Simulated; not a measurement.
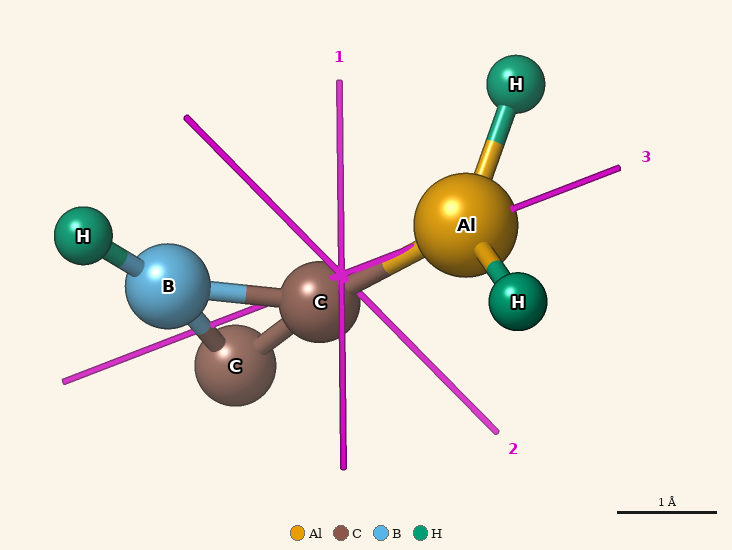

The three principal axes of inertia are drawn and numbered. Distant atoms are faded towards the background colour. State: neutral, doublet. The geometry was computed by an optimisation with PBE-D4/def2-SVP. No frequency run is at hand to confirm it as a minimum. Masses are those of the most abundant isotopes; constants are for the rigid equilibrium geometry.

### Which line is the a axis (least moment of inertia), which b and which c?

a is line 3, b is line 2, c is line 1; the moments are 21.2, 142, 156 u Å².

### What kind of rotor is it, and what are its rotational constants in cm⁻¹?

An asymmetric top (Cs): A = 0.796, B = 0.118, C = 0.108 cm⁻¹. Ray's parameter κ is −0.97, close to the prolate limit.

The calculation behind this (7 atoms in its input) took 15 s of wall time on 2 threads of Arm Neoverse V1. The host was shared with other jobs. The program was a development build.
